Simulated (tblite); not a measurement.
## Geometry relaxation, with input and output: C5H12N2O2Si (part 1 of 3)

System: C5H12N2O2Si.
Method: GFN2-xTB geometry optimisation, gas phase (tblite 0.8.0).

It belongs to a series of runs on one base structure; here: constitutional isomer.

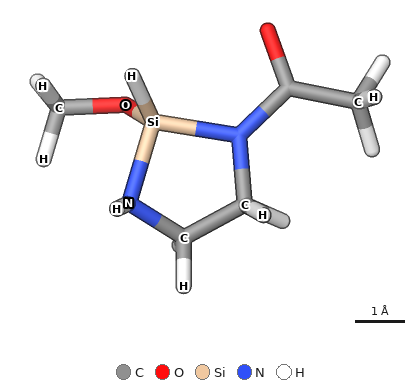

Figure 1. The starting structure (stick view, seen at a tilt).

Results in brief

```tsv
quantity	value
outcome	converged
total energy	−888.4281 eV
hardware	1 CPU thread, shared host
wall time	2.3 s
peak memory	0.18 GiB
```

The input
```
{"job": {"kind": "relax", "xc": "GFN2-xTB", "basis": "xTB"}, "charge": 0, "multiplicity": 1}
C     -3.279600     0.608600    -0.178600
O     -1.992700     0.844300    -0.640900
Si    -0.925300     0.346100     0.620100
N     -1.165400    -1.426500     0.812300
C     -0.189400    -1.919800    -0.090500
C      1.065900    -1.146100    -0.018100
N      0.781400     0.278200     0.053300
C      1.630500     1.389200    -0.232000
C      3.020400     1.276500    -0.688300
O      1.081900     2.532300    -0.074000
H     -3.313500     0.880000     0.896800
H     -3.501400    -0.476900    -0.263400
H     -4.012400     1.210700    -0.766400
H     -1.079300     1.079500     1.858100
H     -1.074200    -1.708200     1.803700
H      0.036900    -2.979300     0.214400
H     -0.608700    -1.931200    -1.111200
H      1.586500    -1.279100    -1.010700
H      1.770600    -1.457200     0.778400
H      3.236700     0.405600    -1.325000
H      3.664900     1.270600     0.208400
H      3.255900     2.222200    -1.248000
```

The first line tells a small driver script what to run in tblite; the rest is the geometry in Å.

Launched with:
```bash
OMP_NUM_THREADS=1 python <driver script> task.json out
```

What the program printed
```
step      E/eV     max force
  0    -886.89974    4.964
  1    -887.46908    3.933
  2    -887.63022    1.205
  3    -887.71333    0.767
  4    -887.80267    0.504
  5    -887.84214    0.550
  6    -887.90370    0.579
  7    -887.94321    0.415
  8    -887.97396    0.335
  9    -887.99418    0.316
 10    -888.00884    0.302
 11    -888.02084    0.266
 12    -888.03309    0.283
 13    -888.04555    0.232
 14    -888.05759    0.225
 15    -888.06783    0.215
 16    -888.07625    0.176
 17    -888.08281    0.180
 18    -888.08699    0.170
 19    -888.09004    0.127
 20    -888.09322    0.138
 21    -888.09687    0.143
 22    -888.10067    0.181
 23    -888.10412    0.173
 24    -888.10746    0.132
 25    -888.11123    0.154
 26    -888.11492    0.147
 27    -888.11774    0.114
 28    -888.11976    0.111
 29    -888.12156    0.108
 30    -888.12372    0.120
 31    -888.12657    0.152
 32    -888.12982    0.135
 33    -888.13293    0.116
 34    -888.13564    0.113
 35    -888.13809    0.108
 36    -888.14020    0.097
 37    -888.14174    0.074
 38    -888.14302    0.076
 39    -888.14454    0.093
 40    -888.14665    0.126
 41    -888.14933    0.152
 42    -888.15224    0.152
 43    -888.15489    0.124
 44    -888.15730    0.112
 45    -888.15981    0.104
 46    -888.16249    0.098
 47    -888.16507    0.118
 48    -888.16751    0.117
 49    -888.16985    0.135
 50    -888.17201    0.147
 51    -888.17497    0.141
 52    -888.17874    0.152
 53    -888.18116    0.152
 54    -888.18411    0.139
 55    -888.18681    0.105
 56    -888.18834    0.141
 57    -888.19076    0.097
 58    -888.19256    0.086
 59    -888.19492    0.086
 60    -888.19623    0.074
 61    -888.19819    0.082
 62    -888.19992    0.082
 63    -888.20165    0.075
 64    -888.20297    0.068
 65    -888.20406    0.072
 66    -888.20460    0.053
 67    -888.20508    0.050
 68    -888.20536    0.030
 69    -888.20559    0.025
 70    -888.20574    0.027
 71    -888.20601    0.034
 72    -888.20627    0.035
 73    -888.20655    0.034
 74    -888.20683    0.034
 75    -888.20713    0.043
 76    -888.20740    0.045
 77    -888.20763    0.039
 78    -888.20785    0.032
 79    -888.20810    0.040
 80    -888.20838    0.044
 81    -888.20865    0.037
 82    -888.20891    0.034
 83    -888.20919    0.042
 84    -888.20950    0.044
 85    -888.20987    0.049
 86    -888.21031    0.061
 87    -888.21085    0.058
 88    -888.21149    0.055
 89    -888.21217    0.050
 90    -888.21282    0.060
 91    -888.21338    0.070
 92    -888.21383    0.052
 93    -888.21419    0.040
 94    -888.21450    0.036
 95    -888.21481    0.044
 96    -888.21513    0.050
 97    -888.21545    0.036
 98    -888.21571    0.035
 99    -888.21588    0.022
100    -888.21599    0.032
101    -888.21611    0.030
102    -888.21629    0.021
103    -888.21648    0.030
104    -888.21671    0.036
105    -888.21698    0.044
106    -888.21729    0.047
107    -888.21762    0.035
108    -888.21790    0.037
109    -888.21812    0.052
110    -888.21838    0.041
111    -888.21871    0.037
112    -888.21925    0.072
113    -888.21958    0.055
114    -888.22012    0.086
115    -888.22069    0.067
116    -888.22150    0.072
117    -888.22263    0.133
118    -888.22045    0.284
119    -888.19515    1.389
120    -888.22163    0.403
121    -888.22367    0.252
122    -888.22924    0.105
123    -888.23088    0.166
124    -888.23250    0.429
125    -888.23773    0.179
126    -888.24289    0.149
127    -888.24161    1.090
128    -888.25331    0.153
129    -888.25882    0.135
130    -888.24440    1.351
131    -888.26713    0.170
132    -888.27232    0.172
133    -888.26765    1.458
134    -888.28903    0.139
135    -888.29600    0.156
136    -888.29737    0.991
137    -888.30873    0.115
138    -888.31163    0.115
139    -888.31692    0.388
140    -888.32024    0.164
141    -888.32387    0.143
142    -888.32683    0.146
143    -888.33000    0.127
144    -888.33416    0.109
145    -888.33975    0.205
146    -888.34398    0.159
147    -888.34816    0.178
148    -888.35200    0.144
149    -888.35630    0.202
150    -888.36093    0.199
151    -888.36435    0.237
152    -888.36774    0.215
153    -888.37157    0.113
154    -888.37467    0.117
155    -888.37775    0.121
156    -888.37983    0.080
157    -888.38155    0.153
158    -888.38289    0.123
159    -888.38426    0.107
160    -888.38676    0.089
161    -888.38817    0.121
162    -888.39002    0.114
163    -888.39180    0.119
164    -888.39388    0.109
165    -888.39562    0.080
166    -888.39683    0.095
167    -888.39786    0.089
168    -888.39880    0.057
169    -888.39993    0.057
170    -888.40051    0.061
171    -888.40149    0.066
172    -888.40243    0.071
173    -888.40361    0.062
174    -888.40484    0.059
175    -888.40611    0.073
176    -888.40752    0.093
177    -888.40917    0.085
178    -888.41070    0.088
179    -888.41223    0.096
180    -888.41365    0.071
181    -888.41460    0.116
182    -888.41504    0.058
183    -888.41584    0.045
184    -888.41654    0.055
185    -888.41724    0.062
186    -888.41778    0.042
187    -888.41810    0.062
188    -888.41843    0.030
189    -888.41870    0.027
190    -888.41885    0.035
191    -888.41899    0.028
192    -888.41910    0.030
193    -888.41922    0.028
194    -888.41937    0.033
195    -888.41958    0.052
196    -888.41988    0.072
197    -888.42032    0.105
198    -888.42092    0.111
199    -888.42163    0.106
200    -888.42236    0.059
201    -888.42305    0.067
202    -888.42357    0.051
203    -888.42395    0.046
204    -888.42425    0.048
205    -888.42480    0.065
206    -888.42535    0.055
207    -888.42582    0.041
208    -888.42617    0.033
209    -888.42646    0.035
210    -888.42670    0.029
211    -888.42690    0.025
212    -888.42702    0.020
213    -888.42710    0.020
214    -888.42717    0.021
215    -888.42725    0.019
216    -888.42733    0.026
217    -888.42743    0.031
218    -888.42754    0.034
219    -888.42763    0.032
220    -888.42773    0.027
221    -888.42783    0.022
222    -888.42792    0.020
223    -888.42800    0.016
224    -888.42805    0.015
225    -888.42809    0.010
```

Trajectory as extended XYZ (Å, eV, eV/Å), 22 of the 226 frames kept, from step=0 to step=225
```
22
Properties=species:S:1:pos:R:3:forces:R:3 step=0 energy=-886.89974
C    -3.2796    0.6086   -0.1786   -1.0690  -0.0800   0.2000
O    -1.9927    0.8443   -0.6409    1.9250  -0.5940   1.7540
Si   -0.9253    0.3461    0.6201    0.0160   0.2860  -1.8630
N    -1.1654   -1.4265    0.8123   -0.7430   2.4140   1.1920
C    -0.1894   -1.9198   -0.0905   -0.0180  -2.6970   0.4140
C     1.0659   -1.1461   -0.0181    2.8230   1.1570  -1.9810
N     0.7814    0.2782    0.0533   -0.2010   1.1680   0.2550
C     1.6305    1.3892   -0.2320   -4.5190   1.7360   1.0990
C     3.0204    1.2765   -0.6883    1.0020   0.3710  -0.4070
O     1.0819    2.5323   -0.0740    1.6880  -3.5400  -0.3550
H    -3.3135    0.8800    0.8968   -0.6110  -0.0640  -0.6070
H    -3.5014   -0.4769   -0.2634   -0.1510   0.6030   0.0250
H    -4.0124    1.2107   -0.7664    0.5550  -0.4250   0.4030
H    -1.0793    1.0795    1.8581   -0.0050   0.0690   0.0050
H    -1.0742   -1.7082    1.8037    0.1550  -0.1240  -1.0130
H     0.0369   -2.9793    0.2144   -0.1230   0.4910  -0.5870
H    -0.6087   -1.9312   -1.1112    0.0940   0.1540   0.3790
H     1.5865   -1.2791   -1.0107    0.0720  -0.2460   0.7900
H     1.7706   -1.4572    0.7784   -0.4330   0.1060  -0.1180
H     3.2367    0.4056   -1.3250   -0.1520   0.2890   0.3760
H     3.6649    1.2706    0.2084   -0.1340  -0.1760  -0.4170
H     3.2559    2.2222   -1.2480   -0.1730  -0.8980   0.4550
22
Properties=species:S:1:pos:R:3:forces:R:3 step=11 energy=-888.02084
C    -3.3092    0.6225   -0.1612    0.0140   0.0570  -0.0530
O    -1.9595    0.8634   -0.4770    0.0230   0.0810   0.0480
Si   -0.8531    0.4252    0.6202    0.0410  -0.0610   0.1390
N    -1.0366   -1.2937    0.8355   -0.0710  -0.0670  -0.0130
C    -0.1201   -1.9465   -0.0877    0.0250  -0.0570   0.1220
C     1.1881   -1.1314   -0.1293   -0.1040  -0.0870  -0.0210
N     0.7580    0.2447   -0.0591   -0.0090  -0.0030   0.0410
C     1.5047    1.3512   -0.2242   -0.0740  -0.0140  -0.0430
C     2.9514    1.2389   -0.6628   -0.1490   0.0100   0.0230
O     0.9700    2.4247   -0.0091    0.0650   0.0760   0.0220
H    -3.5152    0.8940    0.8749   -0.0780   0.0790  -0.0540
H    -3.5409   -0.4385   -0.2767    0.0200   0.0490  -0.0640
H    -3.9137    1.2241   -0.8345   -0.0880  -0.0080  -0.0320
H    -1.0116    1.1531    1.8761    0.2220  -0.0570  -0.1270
H    -1.0650   -1.6986    1.7567    0.1260  -0.0510  -0.0610
H     0.0467   -2.9834    0.2091    0.0720   0.0330  -0.0960
H    -0.5951   -1.9237   -1.0809    0.1850  -0.0200   0.1900
H     1.7600   -1.3247   -1.0428   -0.0950  -0.0420   0.0760
H     1.8115   -1.3785    0.7445   -0.0350   0.0540  -0.1170
H     3.1412    0.3591   -1.2774   -0.0760   0.1370   0.0530
H     3.5916    1.1899    0.2216   -0.1070   0.0170  -0.0990
H     3.1864    2.1476   -1.2174    0.0950  -0.1230   0.0670
22
Properties=species:S:1:pos:R:3:forces:R:3 step=21 energy=-888.09687
C    -3.3327    0.6712   -0.1870   -0.0260   0.0120  -0.0210
O    -1.9675    0.9234   -0.3895    0.0590   0.0100  -0.0070
Si   -0.8561    0.3913    0.6543    0.0640  -0.0660  -0.0020
N    -1.0218   -1.3381    0.8484   -0.0310  -0.0620  -0.0010
C    -0.0823   -1.9719   -0.0667    0.0050  -0.0280   0.0300
C     1.1962   -1.1242   -0.1347   -0.0350  -0.0650  -0.0470
N     0.7248    0.2393   -0.0843    0.0490  -0.0270  -0.0450
C     1.4529    1.3614   -0.2295    0.0130  -0.0610  -0.0320
C     2.8950    1.2297   -0.6597   -0.0050   0.0290   0.0050
O     0.9241    2.4290    0.0178    0.0260   0.0440  -0.0530
H    -3.6353    0.9577    0.8204   -0.0170   0.0270   0.0070
H    -3.5299   -0.3924   -0.3192   -0.0730  -0.0350   0.0150
H    -3.9008    1.2482   -0.9129    0.0130   0.0380  -0.0710
H    -0.8117    1.1512    1.8852   -0.0140  -0.0210   0.1390
H    -0.9868   -1.7370    1.7725   -0.0020   0.0090   0.0100
H     0.1200   -3.0086    0.2141    0.0040   0.1130   0.0070
H    -0.5439   -1.9585   -1.0615    0.0270  -0.0480   0.0840
H     1.7377   -1.3528   -1.0590    0.0140   0.1040   0.0970
H     1.8492   -1.3233    0.7297   -0.0560  -0.0050  -0.1280
H     3.0554    0.3523   -1.2812    0.0030   0.0710   0.0190
H     3.5065    1.1457    0.2394    0.0070  -0.0250  -0.0580
H     3.1964    2.1256   -1.1981   -0.0240  -0.0130   0.0540
22
Properties=species:S:1:pos:R:3:forces:R:3 step=32 energy=-888.12982
C    -3.3495    0.7232   -0.2197   -0.0060  -0.0070  -0.0160
O    -1.9640    0.9144   -0.3002    0.0410   0.0460  -0.0450
Si   -0.8556    0.3495    0.7225    0.0720  -0.0120  -0.1140
N    -0.9943   -1.3803    0.8774   -0.0710  -0.0500   0.0210
C    -0.0542   -2.0036   -0.0426    0.0130   0.0170   0.0400
C     1.1899   -1.1136   -0.1594    0.0080   0.0400   0.0070
N     0.6947    0.2431   -0.0884    0.0900  -0.0030   0.0010
C     1.4195    1.3675   -0.2588    0.0760  -0.0200   0.0460
C     2.8699    1.2332   -0.6672    0.0210   0.0220  -0.0220
O     0.9037    2.4476   -0.0410   -0.0490  -0.0660  -0.0030
H    -3.7318    1.0691    0.7411   -0.0220   0.0160   0.0070
H    -3.5902   -0.3344   -0.3374   -0.0140  -0.0340   0.0620
H    -3.8182    1.2873   -1.0248    0.0250   0.0650  -0.0170
H    -0.7374    1.0354    1.9957   -0.0830   0.0410   0.0360
H    -0.9516   -1.7740    1.8017   -0.0090  -0.0840   0.0410
H     0.2030   -3.0116    0.2822    0.0110  -0.0100  -0.0280
H    -0.5425   -2.0592   -1.0215    0.0330  -0.0030   0.0410
H     1.7248   -1.3087   -1.0927   -0.0520   0.0240   0.0160
H     1.8692   -1.3081    0.6823    0.0130   0.0340  -0.0380
H     3.0334    0.4020   -1.3463   -0.0100   0.0230  -0.0170
H     3.4751    1.0809    0.2267   -0.0580  -0.0680   0.0040
H     3.1956    2.1598   -1.1311   -0.0300   0.0310  -0.0240
22
Properties=species:S:1:pos:R:3:forces:R:3 step=43 energy=-888.15489
C    -3.3329    0.7930   -0.2512    0.0000  -0.0290  -0.0010
O    -1.9378    0.8961   -0.2813    0.0220  -0.0620   0.0090
Si   -0.8679    0.2945    0.7602    0.0440   0.0590   0.0380
N    -0.9605   -1.4371    0.9187   -0.0460   0.0490   0.0180
C    -0.0014   -2.0410    0.0077   -0.0400   0.0110   0.0180
C     1.2092   -1.1115   -0.1590    0.0000   0.0250  -0.0190
N     0.6886    0.2283   -0.0403    0.0400   0.0260   0.0130
C     1.3838    1.3621   -0.2619    0.0610   0.0230   0.0410
C     2.8322    1.2422   -0.6879    0.0210   0.0050  -0.0150
O     0.8513    2.4381   -0.0687   -0.0090  -0.0400   0.0220
H    -3.7513    1.2191    0.6620    0.0840   0.0840   0.0340
H    -3.6334   -0.2546   -0.3001   -0.0320  -0.0330  -0.0480
H    -3.7157    1.3353   -1.1139   -0.0630  -0.0020  -0.0280
H    -0.8339    0.9727    2.0473    0.0070  -0.0080  -0.0300
H    -0.9658   -1.8560    1.8331    0.0140  -0.0060   0.0010
H     0.2969   -3.0324    0.3437    0.0180  -0.0350   0.0000
H    -0.5041   -2.1288   -0.9598    0.0490  -0.0650  -0.0500
H     1.6721   -1.2671   -1.1351    0.0320  -0.0280  -0.0440
H     1.9656   -1.2993    0.6146   -0.0500   0.0110   0.0390
H     2.9886    0.4979   -1.4639   -0.1020  -0.0030  -0.0260
H     3.4310    0.9581    0.1773   -0.0360  -0.0130   0.0110
H     3.1750    2.2097   -1.0431   -0.0120   0.0300   0.0180
```

Hardware: one thread of Arm Neoverse V1. The machine was shared with other jobs.
